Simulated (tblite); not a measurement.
Molecular dynamics, with input and output: C$_{2}$H$_{8}$GeNOP

The run: molecular dynamics of C$_{2}$H$_{8}$GeNOP, SMILES CC(=O)[NH][GeH2][PH2]. Method and program: GFN2-xTB Langevin dynamics, gas phase (tblite 0.8.0).

It belongs to a series of runs on one base structure; here: H on Ge replaced by NHCOCH3.

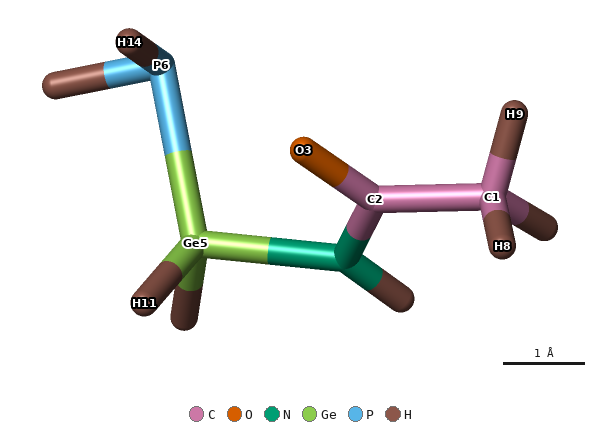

*The input geometry (stick view, seen at a tilt; atoms are numbered from 1 in the order of the input). Sticks mark near contacts.*

## The input
```
{"job": {"kind": "md", "xc": "GFN2-xTB", "basis": "xTB", "temperature": 300, "steps": 2000, "every": 50}, "charge": 0, "multiplicity": 1}
C     -2.420278     0.233334     0.405584
C     -0.997228     0.135391    -0.072426
O     -0.488866     0.956735    -0.826515
N     -0.240052    -0.893131     0.323289
Ge     1.486941    -0.723241    -0.388308
P      2.403766     1.208831     0.440975
H     -2.606588    -0.428253     1.247019
H     -3.084022    -0.032033    -0.415462
H     -2.632396     1.261587     0.687299
H     -0.611208    -1.580940     0.958296
H      1.305286    -0.977111    -1.865396
H      2.106818    -1.987852     0.196151
H      3.679270     0.888266    -0.018156
H      2.097879     1.937945    -0.694517
```

The first line tells a small driver script what to run in tblite; the rest is the geometry in Å.

Hardware: 1 CPU thread, shared host.

Launch command:
```bash
OMP_NUM_THREADS=1 python <driver script> task.json out
```

## Log
```
t/fs     T/K      E/eV
    0.0   232.4   -539.51521
   25.0   155.8   -539.25083
   50.0   197.6   -539.00705
   75.0   304.7   -538.96353
  100.0   437.1   -538.95495
  125.0   388.0   -538.95729
  150.0   463.1   -539.08699
  175.0   394.4   -538.95604
  200.0   436.2   -538.89703
  225.0   393.6   -538.98806
  250.0   353.9   -538.63657
  275.0   422.7   -538.54549
  300.0   555.1   -538.87892
  325.0   556.4   -538.76083
  350.0   421.1   -538.82855
  375.0   596.6   -539.00069
  400.0   405.8   -538.64297
  425.0   451.5   -538.79084
  450.0   554.1   -538.68431
  475.0   500.9   -538.44979
  500.0   502.9   -538.83323
  525.0   451.4   -538.68261
  550.0   374.3   -538.83534
  575.0   277.4   -538.87524
  600.0   375.8   -539.01526
  625.0   260.5   -539.12580
  650.0   390.0   -538.97737
  675.0   276.2   -538.93682
  700.0   329.1   -538.96328
  725.0   365.3   -538.76251
  750.0   408.7   -538.86310
  775.0   403.7   -538.81089
  800.0   426.4   -538.76549
  825.0   317.2   -538.71553
  850.0   491.4   -538.92134
  875.0   412.2   -538.59784
  900.0   520.9   -538.64097
  925.0   529.9   -538.96783
  950.0   374.6   -538.97582
  975.0   321.9   -538.82840
 1000.0   283.3   -538.62829
```

## Trajectory as extended XYZ (Å, eV, eV/Å), 7 of the 41 frames kept, from step=0 to step=40
```
14
Properties=species:S:1:pos:R:3:forces:R:3 step=0 time_fs=0.0 energy=-539.51521 temperature=232.4
C    -2.4203    0.2333    0.4056    0.0057   0.0011   0.0032
C    -0.9972    0.1354   -0.0724    0.0027   0.0012  -0.0028
O    -0.4889    0.9567   -0.8265    0.0012   0.0044  -0.0018
N    -0.2401   -0.8931    0.3233    0.0016  -0.0019   0.0001
Ge    1.4869   -0.7232   -0.3883    0.0030   0.0008   0.0000
P     2.4038    1.2088    0.4410   -0.0045  -0.0002   0.0069
H    -2.6066   -0.4283    1.2470   -0.0038  -0.0014   0.0035
H    -3.0840   -0.0320   -0.4155   -0.0032  -0.0050  -0.0005
H    -2.6324    1.2616    0.6873   -0.0069   0.0063  -0.0030
H    -0.6112   -1.5809    0.9583    0.0002  -0.0017   0.0028
H     1.3053   -0.9771   -1.8654   -0.0013   0.0012  -0.0018
H     2.1068   -1.9879    0.1962    0.0026  -0.0046  -0.0016
H     3.6793    0.8883   -0.0182    0.0036  -0.0041  -0.0006
H     2.0979    1.9379   -0.6945   -0.0010   0.0040  -0.0045
14
Properties=species:S:1:pos:R:3:forces:R:3 step=7 time_fs=175.0 energy=-538.95604 temperature=394.4
C    -2.5330    0.3506   -0.0152    1.2034   0.0567  -0.8464
C    -1.0180    0.2672   -0.4203   -1.0188  -0.8210  -0.1101
O    -0.4126    1.1037   -1.0714   -0.3082  -0.0468   0.5550
N    -0.3996   -0.8679   -0.0340    0.4039   0.7806  -0.0872
Ge    1.4949   -0.7085   -0.2832   -0.8234  -0.1774  -0.0158
P     2.5214    0.9563    0.8296    0.4835   1.1639  -1.6075
H    -2.5428    0.5901    1.0520   -0.3396  -0.5679  -0.2415
H    -3.1339   -0.5117   -0.3800    0.7353   0.3237   0.8542
H    -2.9273    1.1894   -0.5482   -0.2900   0.7173  -0.2085
H    -0.9897   -1.5399    0.4167    0.1592  -0.3014   0.2787
H     1.5823   -0.5888   -1.7380    0.0541  -0.1136  -0.7097
H     2.0288   -2.0300    0.1078    0.0021  -0.6558   0.1468
H     3.1841    1.2691   -0.4979   -0.1837  -0.4303   1.4728
H     1.5412    1.8125    0.3294   -0.0778   0.0720   0.5191
14
Properties=species:S:1:pos:R:3:forces:R:3 step=13 time_fs=325.0 energy=-538.76083 temperature=556.4
C    -2.2760    1.1010   -0.3854    1.7482   1.5039  -1.0888
C    -0.8402    0.6334   -0.5783    0.0773   0.1092   0.8495
O     0.0090    1.1481   -1.2888   -0.3395  -0.2078   0.1041
N    -0.4935   -0.4408    0.1699    0.4004   0.2078  -0.2244
Ge    1.2687   -0.9194   -0.1387    0.4740   0.8324   0.3037
P     2.7062    0.7318    0.7220   -0.0889   1.5921  -2.2848
H    -2.3908    1.3747    0.6384   -0.2801   0.1642   0.6337
H    -2.7644    0.2051   -0.6142   -1.5851  -0.6877  -0.4393
H    -2.4689    2.0001   -1.0416   -0.0772  -1.2681   0.6033
H    -1.0645   -0.8985    0.8560   -0.4888   0.2908  -0.0580
H     1.1104   -1.3094   -1.5295    0.2420  -0.1799  -0.9823
H     1.3749   -2.2218    0.5818   -0.0074  -0.2823   0.3841
H     3.1803    1.2464   -0.6408    0.0777  -1.2383   1.3255
H     1.8593    1.8555    0.4105   -0.1527  -0.8361   0.8738
14
Properties=species:S:1:pos:R:3:forces:R:3 step=20 time_fs=500.0 energy=-538.83323 temperature=502.9
C    -2.1043    1.2280   -1.0191    0.5148  -0.2951  -1.5691
C    -0.7538    0.5987   -0.7950    1.8566   3.4694  -2.9785
O     0.2976    0.9693   -1.4259   -2.2699  -0.5930   1.2545
N    -0.6289   -0.2423    0.1496    1.7048  -1.7099   1.2695
Ge    1.1794   -0.8711    0.0250   -0.7249  -1.0248  -0.3112
P     2.7022    0.6230    0.8116   -1.0925   0.7317   1.0406
H    -2.2071    2.0491   -0.2917   -0.3382  -0.4822  -0.5258
H    -2.7991    0.3788   -0.9098   -0.2461   0.8944   0.0841
H    -2.1037    1.5885   -2.1016   -0.3153  -0.1541   1.5355
H    -1.4553   -0.6094    0.5170   -1.1072  -0.6512   0.9540
H     1.1079   -1.2318   -1.4875    0.2993  -0.3061   0.5639
H     0.9637   -2.2409    0.8870    0.1949   0.6707  -0.3715
H     3.5975   -0.1542    0.2173    1.3232  -0.6274  -0.7522
H     2.4493    1.4262   -0.2749    0.2005   0.0775  -0.1939
14
Properties=species:S:1:pos:R:3:forces:R:3 step=27 time_fs=675.0 energy=-538.93682 temperature=276.2
C    -2.0333    0.9367   -1.3724   -1.3265   1.0033   0.9657
C    -0.6588    0.4808   -1.0250    0.0170  -1.6359  -1.4064
O     0.3060    0.8298   -1.6909    0.2171  -0.1732   0.8013
N    -0.5567   -0.5504   -0.1386    0.1140   0.9451   0.2500
Ge    1.2473   -0.8992    0.2252    0.5953   0.4503  -0.1720
P     2.4001    1.0793    0.7861   -1.6215  -0.0031   0.1850
H    -2.6483    0.8429   -0.4735   -0.2365  -0.3503   0.0743
H    -2.6196    0.4007   -2.1860    1.3521   0.9667   0.7171
H    -1.9254    2.0412   -1.4271   -0.3776  -0.6106  -1.0480
H    -1.3157   -0.6226    0.5396    0.3471  -0.2037  -0.3561
H     1.8481   -1.6856   -0.9972   -0.4592   0.1807   0.6017
H     1.1271   -1.7520    1.4975   -0.0257  -0.1468  -0.2895
H     3.2651    0.3131    1.4764    0.8093  -0.4198   0.4785
H     3.1077    1.0340   -0.3517    0.5952  -0.0028  -0.8016
14
Properties=species:S:1:pos:R:3:forces:R:3 step=33 time_fs=825.0 energy=-538.71553 temperature=317.2
C    -2.0937    0.9330   -1.3097    3.2048  -3.2713  -1.0490
C    -0.6109    0.4228   -1.0123   -1.5719  -0.2386   0.7950
O     0.4572    0.6968   -1.5575   -1.3986   0.1507   0.0013
N    -0.5752   -0.5065   -0.0365    1.9452  -0.5084   0.1684
Ge    1.3405   -0.9238    0.1552    0.3832   0.4048  -0.3932
P     2.1119    1.1918    0.8193   -0.6469   0.4225  -0.4115
H    -2.6467    0.0289   -1.5521   -0.0844  -0.1071  -0.0314
H    -2.0745    1.5381   -2.1354    0.0272   1.5788  -1.9082
H    -2.5193    1.3716   -0.5123   -1.1025   1.4930   2.7321
H    -1.2159   -0.8186    0.6859   -0.3660   0.5671  -0.7412
H     1.9021   -1.6497   -1.1553   -0.4512   0.2598   0.7076
H     1.3986   -1.9467    1.3266   -0.2128   0.0616  -0.2186
H     3.3354    1.0124    1.3839    0.5141  -0.5811   0.3082
H     2.7131    1.6058   -0.3649   -0.2400  -0.2319   0.0404
14
Properties=species:S:1:pos:R:3:forces:R:3 step=40 time_fs=1000.0 energy=-538.62829 temperature=283.3
C    -2.1498    1.2187   -0.6763    3.5188  -0.2032   0.8448
C    -0.7493    0.4716   -0.6872   -0.0807   0.7363  -1.2439
O     0.0960    0.6982   -1.5825   -1.4988  -0.4403   1.5322
N    -0.4062   -0.4573    0.2336   -1.4982   0.4094   0.4567
Ge    1.3132   -0.9223   -0.0066    1.1757   0.3777   1.4289
P     2.3523    1.0089    0.5892    1.2172   1.3697  -0.6857
H    -2.3653    1.4320   -1.6984   -0.5904  -0.0102  -0.2494
H    -1.9474    2.1381   -0.1097   -0.0779   0.0311  -0.4118
H    -2.7884    0.6545   -0.0665   -1.2588  -0.7920   0.1061
H    -0.9120   -0.6728    1.1041   -0.0745   0.4350  -0.9120
H     1.4826   -1.5773   -1.2684    0.2028  -0.4760  -0.9439
H     1.5627   -1.8333    1.1584   -0.2256  -0.6515   0.1045
H     2.3127    1.2448    1.9645   -0.3477  -0.8192   0.0184
H     3.6657    0.5074    0.6642   -0.4621   0.0333  -0.0449
```

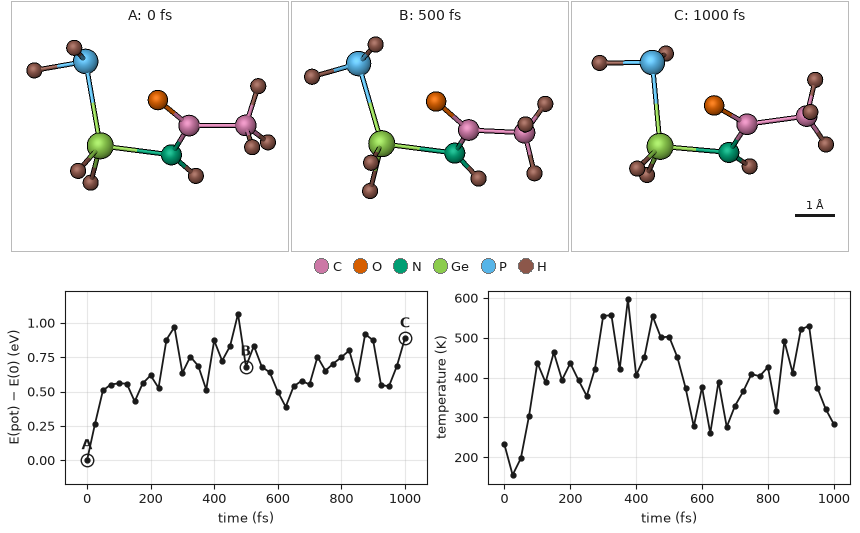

*Frames of the molecular dynamics (ball-and-stick, seen at a tilt) above the curves, on which the letters mark them.*

The trajectory kept here has 41 frames over 1000 fs. The temperature starts at 232 K, ranges from 156 to 597 K and averages 385 K over the second half. The potential energy ends 0.887 eV above its first value. After an unweighted best fit of the last frame on the first, the root-mean-square displacement is 1.13 Å, and H8 has moved furthest (2.11 Å).

## Summary

| quantity | value |
| --- | --- |
| outcome | finished |
| mean temperature over the second half | 385 K |
| trajectory | 41 frames kept, 1000 fs |
| wall time | 40 s |
| peak memory | 0.19 GiB |
